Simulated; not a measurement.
**Nudged elastic band of ZrPH4Cl3O**

The run: nudged elastic band of ZrPH4Cl3O. Method and program: RKS BLYP-D4/def2-SVP.

It belongs to a series of runs on one base structure; here: band between the two ends. Figures and captions count atoms from 1; the log counts them from 0 in places.

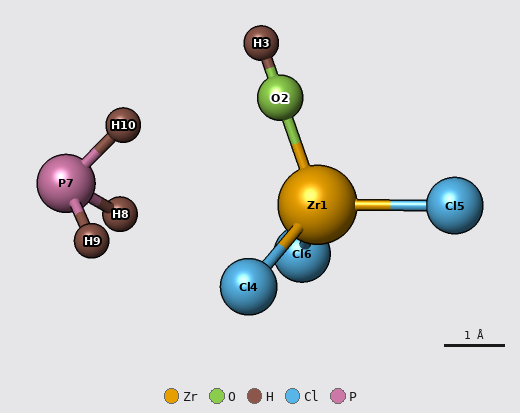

*The starting structure (ball-and-stick view, seen at a tilt; atoms are numbered from 1 in the order of the input). Sticks mark near contacts.*

Bond lengths as drawn: Cl–Zr 2.36 to 2.37 Å, H–O 0.97 Å, H–P 1.44 Å and O–Zr 1.91 Å.

Input
```yaml
crystal:
  periodic: [false, false, false]
  atoms:
    - { symbol: Zr, position_ang: [-0.240289, 0.241124, -0.116373] }
    - { symbol: O, position_ang: [-0.323079, 0.178369, 1.787342] }
    - { symbol: H, position_ang: [-0.389649, 0.121261, 2.75306] }
    - { symbol: Cl, position_ang: [2.008937, 0.437885, -0.837845] }
    - { symbol: Cl, position_ang: [-1.44059, 2.14329, -0.843241] }
    - { symbol: Cl, position_ang: [-1.249554, -1.691316, -1.045689] }
    - { symbol: P, position_ang: [1.863747, -3.185333, 1.532115] }
    - { symbol: H, position_ang: [0.760591, -3.411479, 0.633444] }
    - { symbol: H, position_ang: [2.531723, -2.315744, 0.597911] }
    - { symbol: H, position_ang: [1.193964, -2.081957, 2.173776] }
basis:
  gaussian: { orbitals: def2-SVP }
hamiltonian:
  xc: blyp
  dispersion: d4
neb:
  order_check: false
  images: 5
  f_tol: 0.05
  max_iterations: 60
  final_atoms:
    - { symbol: Zr, position_ang: [0.30464171, -0.33774091, -0.1343459] }
    - { symbol: O, position_ang: [-0.61980418, -0.59437592, 2.03997294] }
    - { symbol: H, position_ang: [-1.42795615, -1.14633106, 2.08976935] }
    - { symbol: Cl, position_ang: [1.3163477, -0.51924461, -2.25958046] }
    - { symbol: Cl, position_ang: [0.6295677, 1.94430999, 0.40573436] }
    - { symbol: Cl, position_ang: [-1.84817951, -1.31291712, -0.57941161] }
    - { symbol: P, position_ang: [2.05078357, -1.80016464, 1.21969178] }
    - { symbol: H, position_ang: [1.30818274, -2.98697088, 0.85831882] }
    - { symbol: H, position_ang: [3.04304755, -1.98065788, 0.19846423] }
    - { symbol: H, position_ang: [-0.04083015, -0.82980697, 2.79588649] }
  initial_path:
    images:
      - { positions_ang: [[-0.240289, 0.241124, -0.116373], [-0.323079, 0.178369, 1.787342], [-0.389649, 0.121261, 2.75306], [2.008937, 0.437885, -0.837845], [-1.44059, 2.14329, -0.843241], [-1.249554, -1.691316, -1.045689], [1.863747, -3.185333, 1.532115], [0.760591, -3.411479, 0.633444], [2.531723, -2.315744, 0.597911], [1.193964, -2.081957, 2.173776]] }
      - { positions_ang: [[-0.1614074, 0.16216286, -0.07465364], [-0.21506776, 0.1136879, 2.00112759], [-0.5621654, -0.01986633, 2.75709978], [2.12967443, 0.29762725, -0.83684738], [-1.35948095, 2.11699039, -0.83256809], [-1.22870384, -1.81022954, -0.97882116], [1.74304559, -2.88157625, 1.31881238], [0.74310689, -3.42256587, 0.67735491], [2.5780779, -2.34616424, 0.43099497], [1.04872154, -1.77396619, 2.17200065]] }
      - { positions_ang: [[-0.08252581, 0.08320172, -0.03293429], [-0.10705651, 0.0490068, 2.21491317], [-0.7346818, -0.16099365, 2.76113957], [2.25041186, 0.15736951, -0.83584976], [-1.2783719, 2.09069079, -0.82189517], [-1.20785368, -1.92914307, -0.91195333], [1.62234417, -2.57781951, 1.10550975], [0.72562277, -3.43365273, 0.72126581], [2.6244328, -2.37658447, 0.26407895], [0.90347909, -1.46597538, 2.17022529]] }
      - { positions_ang: [[-0.00364421, 0.00424058, 0.00878507], [0.00095473, -0.0156743, 2.42869876], [-0.90719819, -0.30212098, 2.76517935], [2.37114929, 0.01711176, -0.83485213], [-1.19726285, 2.06439118, -0.81122226], [-1.18700352, -2.04805661, -0.84508549], [1.50164276, -2.27406276, 0.89220713], [0.70813866, -3.4447396, 0.76517672], [2.6707877, -2.40700471, 0.09716292], [0.75823663, -1.15798457, 2.16844994]] }
      - { positions_ang: [[0.09911776, -0.10975325, -0.03892525], [-0.20596491, -0.20857484, 2.29912348], [-1.08078418, -0.58352434, 2.54004268], [2.01954876, -0.1616737, -1.30976157], [-0.58831933, 2.02436411, -0.40557005], [-1.40739552, -1.80301011, -0.75652753], [1.6846897, -2.11609672, 1.00136868], [0.90815336, -3.29215003, 0.79622409], [2.79487432, -2.2648891, 0.13093002], [0.49188104, -1.04859204, 2.37759546]] }
      - { positions_ang: [[0.20187974, -0.22374708, -0.08663558], [-0.41288454, -0.40147538, 2.16954821], [-1.25437016, -0.8649277, 2.31490601], [1.66794823, -0.34045915, -1.78467102], [0.02062419, 1.98433705, 8.216e-05], [-1.62778752, -1.55796362, -0.66796957], [1.86773663, -1.95813068, 1.11053023], [1.10816805, -3.13956045, 0.82727146], [2.91896093, -2.12277349, 0.16469713], [0.22552545, -0.9391995, 2.58674097]] }
      - { positions_ang: [[0.30464171, -0.33774091, -0.1343459], [-0.61980418, -0.59437592, 2.03997294], [-1.42795615, -1.14633106, 2.08976935], [1.3163477, -0.51924461, -2.25958046], [0.6295677, 1.94430999, 0.40573436], [-1.84817951, -1.31291712, -0.57941161], [2.05078357, -1.80016464, 1.21969178], [1.30818274, -2.98697088, 0.85831882], [3.04304755, -1.98065788, 0.19846423], [-0.04083015, -0.82980697, 2.79588649]] }
```

Command:
```bash
dft run input.yaml --threads 4 --pin off --max-ram 5120MiB --backend cpu --events-out ev --progress --plain --runs-dir out
```

What the program printed
```
Engine: dft, x86_64-unknown-linux-gnu
Functional definition: BLYP
  parameter beta = 0.0042
  parameter a = 0.04918
  parameter b = 0.132
  parameter c = 0.2533
  parameter d = 0.349
  exchange = b88_x(beta = beta)
  correlation = lyp_c(a = a, b = b, c = c, d = d)
1445 factors; their error is unknown
mean field evaluation 1: about -50231.6579 eV, gradient 6.5e1 eV
mean field evaluation 2: about -50105.8531 eV, gradient 2.2e2 eV
mean field evaluation 4: about -50238.1168 eV, gradient 2.3e1 eV
mean field evaluation 8: about -50239.6270 eV, gradient 1.8e-1 eV
mean field evaluation 16: about -50239.5741 eV, gradient 3.7e-4 eV
mean field -50239.57410198 eV, -1846.2702946413 hartree, gradient 1.1e-5 eV, S^2 0.000000; 0 other end points of the search recorded, 0 dependent functions left out
the calculation of the forces begins
reference -50239.57458152 eV, -1846.2703122643 hartree; 45, 45 occupied and 92, 92 virtual orbitals, 1445 factors
1445 factors; their error is unknown
mean field evaluation 32: about -50238.6235 eV, gradient 1.6e-2 eV
mean field -50238.62346130 eV, -1846.2353592407 hartree, gradient 6.8e-5 eV, S^2 0.000000; 0 other end points of the search recorded, 0 dependent functions left out
[... from here on the field's lines of each further geometry are left out, up to the last ...]
NEB iter   1: max|band force component| = 1.098e1 eV/Å  barrier→ = 3.5583 eV  barrier← = 2.7202 eV  Δτ_max = 0.2000 Å  (307 SCF iters)
NEB iter   2: max|band force component| = 2.001e0 eV/Å  barrier→ = 2.4335 eV  barrier← = 1.5955 eV  Δτ_max = 0.2000 Å  (183 SCF iters)
NEB iter   3: max|band force component| = 1.093e0 eV/Å  barrier→ = 1.9341 eV  barrier← = 1.0961 eV  Δτ_max = 0.2000 Å  (167 SCF iters)
NEB iter   4: max|band force component| = 8.559e-1 eV/Å  barrier→ = 1.5927 eV  barrier← = 0.7547 eV  Δτ_max = 0.2000 Å  (167 SCF iters)
NEB iter   5: max|band force component| = 6.179e-1 eV/Å  barrier→ = 1.3424 eV  barrier← = 0.5044 eV  Δτ_max = 0.1953 Å  (165 SCF iters)
NEB iter   6: max|band force component| = 2.427e-1 eV/Å  barrier→ = 1.1891 eV  barrier← = 0.3510 eV  CI = image 3  Δτ_max = 0.2000 Å  (157 SCF iters)
NEB iter   7: max|band force component| = 1.355e0 eV/Å  barrier→ = 1.3575 eV  barrier← = 0.5195 eV  CI = image 3  Δτ_max = 0.1017 Å  (162 SCF iters)
NEB iter   8: max|band force component| = 5.791e-1 eV/Å  barrier→ = 1.3907 eV  barrier← = 0.5527 eV  CI = image 3  Δτ_max = 0.2000 Å  (154 SCF iters)
NEB iter   9: max|band force component| = 8.596e-1 eV/Å  barrier→ = 1.3923 eV  barrier← = 0.5543 eV  CI = image 3  Δτ_max = 0.1004 Å  (168 SCF iters)
NEB iter  10: max|band force component| = 4.416e-1 eV/Å  barrier→ = 1.3462 eV  barrier← = 0.5082 eV  CI = image 3  Δτ_max = 0.1984 Å  (153 SCF iters)
NEB iter  11: max|band force component| = 4.457e-1 eV/Å  barrier→ = 1.2903 eV  barrier← = 0.4523 eV  CI = image 3  Δτ_max = 0.2000 Å  (160 SCF iters)
NEB iter  12: max|band force component| = 2.760e-1 eV/Å  barrier→ = 1.2748 eV  barrier← = 0.4368 eV  CI = image 3  Δτ_max = 0.1856 Å  (160 SCF iters)
NEB iter  13: max|band force component| = 1.201e-1 eV/Å  barrier→ = 1.2741 eV  barrier← = 0.4361 eV  CI = image 3  Δτ_max = 0.1438 Å  (154 SCF iters)
NEB iter  14: max|band force component| = 2.762e-1 eV/Å  barrier→ = 1.2698 eV  barrier← = 0.4318 eV  CI = image 3  Δτ_max = 0.0741 Å  (151 SCF iters)
NEB iter  15: max|band force component| = 1.941e-1 eV/Å  barrier→ = 1.2700 eV  barrier← = 0.4320 eV  CI = image 3  Δτ_max = 0.0738 Å  (154 SCF iters)
NEB iter  16: max|band force component| = 1.140e-1 eV/Å  barrier→ = 1.2676 eV  barrier← = 0.4296 eV  CI = image 3  Δτ_max = 0.0409 Å  (153 SCF iters)
NEB iter  17: max|band force component| = 6.057e-2 eV/Å  barrier→ = 1.2664 eV  barrier← = 0.4284 eV  CI = image 3  Δτ_max = 0.0271 Å  (147 SCF iters)
NEB iter  18: max|band force component| = 3.261e-2 eV/Å  barrier→ = 1.2660 eV  barrier← = 0.4280 eV  CI = image 3  Δτ_max = 0.0194 Å  (154 SCF iters)
NEB iter  19: max|band force component| = 5.644e-2 eV/Å  barrier→ = 1.2655 eV  barrier← = 0.4275 eV  CI = image 3  Δτ_max = 0.0441 Å  (31 SCF iters)
the calculation of the forces begins
reference -50238.59364323 eV, -1846.2342634468 hartree; 45, 45 occupied and 92, 92 virtual orbitals, 1445 factors
1445 factors; their error is unknown
mean field evaluation 928: about -50238.2086 eV, gradient 9.8e-5 eV
mean field -50238.20858168 eV, -1846.2201126958 hartree, gradient 1.1e-5 eV, S^2 0.000000; 1 other end points of the search recorded, 0 dependent functions left out
the calculation of the forces begins
reference -50238.20906065 eV, -1846.2201302977 hartree; 45, 45 occupied and 92, 92 virtual orbitals, 1445 factors
NEB iter  20: max|band force component| = 3.023e-2 eV/Å  barrier→ = 1.2652 eV  barrier← = 0.4271 eV  CI = image 3  Δτ_max = 0.0000 Å  (312 SCF iters)
```

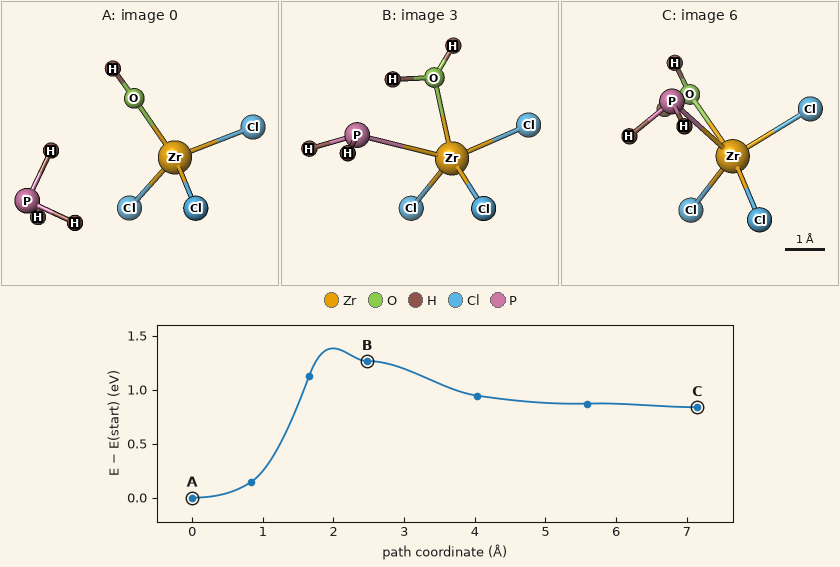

*Images of the last band (counted from 0; ball-and-stick, seen at a tilt) above the energy along the path; the line is a cubic interpolation that uses the forces.*

The highest image is number 3, 1.265 eV above the start and 0.427 eV above the end (the climbing image); the end lies 0.838 eV above the start. The path is 7.15 Å long. The band converged in 20 iterations.

```
Total energy: -50238.95309167 eV, -1846.2474729334 hartree
Atom 0 at     0.027674    -0.263224    -0.205758 Å, force    -0.001605    -0.002276     0.004092 eV/Å
Atom 1 at     0.035636    -0.247101     1.940655 Å, force     0.003995    -0.000561     0.022164 eV/Å
Atom 2 at    -0.359103     0.367366     2.593659 Å, force    -0.007300     0.011325    -0.013316 eV/Å
Atom 3 at     1.944767     0.461481    -1.368243 Å, force     0.004379    -0.000020    -0.005534 eV/Å
Atom 4 at    -1.315777     1.708334     0.040775 Å, force    -0.000753     0.002861    -0.000041 eV/Å
Atom 5 at    -1.341226    -1.722131    -1.455221 Å, force    -0.001566     0.000583     0.002358 eV/Å
Atom 6 at     1.373506    -2.371070     1.084258 Å, force    -0.003020     0.008880     0.002892 eV/Å
Atom 7 at     0.898255    -3.705623     0.922160 Å, force     0.002269     0.003536     0.001309 eV/Å
Atom 8 at     2.771378    -2.556342     0.874005 Å, force     0.000257     0.001947     0.002080 eV/Å
Atom 9 at     0.680691    -1.235590     2.208209 Å, force     0.003344    -0.026275    -0.016002 eV/Å
Dipole moment:     0.113981    -0.166279     0.650640 e Å
this run last wrote the band of iteration 20 to [file]; this run last wrote the band within `neb.f_tol` of iteration 18 to [file]
```

The last band as extended XYZ (Å, eV, eV/Å)
```
10
Properties=species:S:1:pos:R:3:forces:R:3 image=0 energy=-50240.21778
Zr   -0.2403    0.2411   -0.1164    0.0037  -0.0069   0.0206
O    -0.3231    0.1784    1.7873   -0.0091  -0.0022  -0.0175
H    -0.3896    0.1213    2.7531    0.0081   0.0044  -0.0025
Cl    2.0089    0.4379   -0.8378   -0.0015  -0.0017   0.0035
Cl   -1.4406    2.1433   -0.8432   -0.0014   0.0038  -0.0042
Cl   -1.2496   -1.6913   -1.0457   -0.0017   0.0017   0.0014
P     1.8637   -3.1853    1.5321   -0.0131   0.0156  -0.0295
H     0.7606   -3.4115    0.6334    0.0129   0.0015   0.0151
H     2.5317   -2.3157    0.5979   -0.0039  -0.0049   0.0173
H     1.1940   -2.0820    2.1738    0.0059  -0.0113  -0.0042
10
Properties=species:S:1:pos:R:3:forces:R:3 image=1 energy=-50240.07597
Zr   -0.1397    0.0648   -0.1036   -0.0767   0.1374   0.0000
O    -0.1747    0.0087    1.8146   -0.0557   0.0641  -0.0487
H    -0.4015    0.2902    2.7151    0.0225  -0.0389   0.0538
Cl    2.0012    0.4529   -1.0520    0.0036  -0.0177   0.0948
Cl   -1.4351    1.9980   -0.4263   -0.0601   0.1189  -0.2012
Cl   -1.2375   -1.7127   -1.2332    0.0063  -0.0229   0.1134
P     1.7269   -3.0039    1.6554    0.1027  -0.1600   0.0704
H     0.7985   -3.4825    0.6652    0.0065   0.0561  -0.0334
H     2.5949   -2.3812    0.6904   -0.0523   0.0238  -0.0337
H     0.9829   -1.7982    1.9088    0.1032  -0.1608  -0.0152
10
Properties=species:S:1:pos:R:3:forces:R:3 image=2 energy=-50239.09507
Zr   -0.0174   -0.1782   -0.1015   -0.1464   0.2109   0.2879
O    -0.0531   -0.1459    1.8982   -0.1851   0.2758  -0.1261
H    -0.4231    0.4145    2.6014   -0.1130   0.1703   0.0046
Cl    1.9489    0.4553   -1.2718   -0.0178  -0.0641   0.1682
Cl   -1.3501    1.7679   -0.0782   -0.0803   0.1396  -0.3190
Cl   -1.2897   -1.7144   -1.3983    0.0717  -0.0124   0.2041
P     1.5743   -2.6909    1.5457    0.4952  -0.7870   1.1938
H     0.8007   -3.5804    0.7610   -0.2564   0.3136  -0.3634
H     2.7011   -2.4066    0.7367   -0.1712   0.3787  -0.3690
H     0.8242   -1.4852    1.9413    0.4033  -0.6254  -0.6811
10
Properties=species:S:1:pos:R:3:forces:R:3 image=3 energy=-50238.95261
Zr    0.0277   -0.2632   -0.2058   -0.0016  -0.0023   0.0041
O     0.0356   -0.2471    1.9407    0.0040  -0.0006   0.0222
H    -0.3591    0.3674    2.5937   -0.0073   0.0113  -0.0133
Cl    1.9448    0.4615   -1.3682    0.0044   0.0000  -0.0055
Cl   -1.3158    1.7083    0.0408   -0.0008   0.0029   0.0000
Cl   -1.3412   -1.7221   -1.4552   -0.0016   0.0006   0.0024
P     1.3735   -2.3711    1.0843   -0.0030   0.0089   0.0029
H     0.8983   -3.7056    0.9222    0.0023   0.0035   0.0013
H     2.7714   -2.5563    0.8740    0.0003   0.0019   0.0021
H     0.6807   -1.2356    2.2082    0.0033  -0.0263  -0.0160
10
Properties=species:S:1:pos:R:3:forces:R:3 image=4 energy=-50239.27273
Zr    0.1842   -0.4789   -0.1669    0.0119  -0.0154  -0.0131
O    -0.4109   -0.5613    2.0722   -0.0538  -0.0351  -0.0073
H    -0.6967    0.3068    2.4333   -0.0225  -0.0022  -0.0088
Cl    1.8785    0.1681   -1.6699    0.0000  -0.0198  -0.0183
Cl   -0.7646    1.7085    0.3104    0.0479   0.0042   0.0228
Cl   -1.3847   -1.8275   -1.2834    0.0036  -0.0014   0.0091
P     1.8180   -2.1613    1.1875    0.0322   0.0269   0.0032
H     0.9984   -3.3137    0.9082   -0.0038   0.0258   0.0068
H     2.8033   -2.4579    0.1922   -0.0040   0.0009  -0.0442
H     0.2903   -0.9466    2.6509   -0.0115   0.0161   0.0498
10
Properties=species:S:1:pos:R:3:forces:R:3 image=5 energy=-50239.34564
Zr    0.2299   -0.4955   -0.1719   -0.0001   0.0013  -0.0032
O    -0.6746   -0.8001    2.0350    0.0056   0.0034  -0.0017
H    -1.0993    0.0191    2.3680    0.0054   0.0037   0.0019
Cl    1.5111   -0.2846   -2.1427    0.0023   0.0058   0.0067
Cl    0.0577    1.7932    0.5155   -0.0135  -0.0013  -0.0019
Cl   -1.7054   -1.6494   -0.8992    0.0042  -0.0031  -0.0056
P     2.0038   -1.9274    1.2023   -0.0063  -0.0069   0.0008
H     1.3353   -3.1543    0.8414   -0.0027  -0.0013   0.0017
H     3.0249   -2.0472    0.2030   -0.0034  -0.0031  -0.0004
H     0.0324   -1.0178    2.6832    0.0085   0.0015   0.0016
10
Properties=species:S:1:pos:R:3:forces:R:3 image=6 energy=-50239.37976
Zr    0.3046   -0.3377   -0.1343    0.0155  -0.0032   0.0133
O    -0.6198   -0.5944    2.0400   -0.0004   0.0044  -0.0072
H    -1.4280   -1.1463    2.0898   -0.0008  -0.0008   0.0023
Cl    1.3163   -0.5192   -2.2596   -0.0007   0.0002  -0.0013
Cl    0.6296    1.9443    0.4057   -0.0021   0.0009  -0.0006
Cl   -1.8482   -1.3129   -0.5794   -0.0074  -0.0030  -0.0024
P     2.0508   -1.8002    1.2197   -0.0080   0.0000  -0.0077
H     1.3082   -2.9870    0.8583   -0.0016   0.0008   0.0021
H     3.0430   -1.9807    0.1985    0.0028   0.0027   0.0010
H    -0.0408   -0.8298    2.7959    0.0028  -0.0021   0.0005
```

Summary

```tsv
quantity	value
outcome	converged
highest image above the start	1.265 eV
highest image above the end	0.427 eV
hardware	4 threads of Intel Xeon @ 2.80GHz (Skylake/Cascade Lake), 24 GiB of memory available, shared host
wall time	2.9 min (CPU time 11 min)
peak memory	0.24 GiB
```

Remarks

Whether the highest image is a saddle point, and of what order, was not checked.
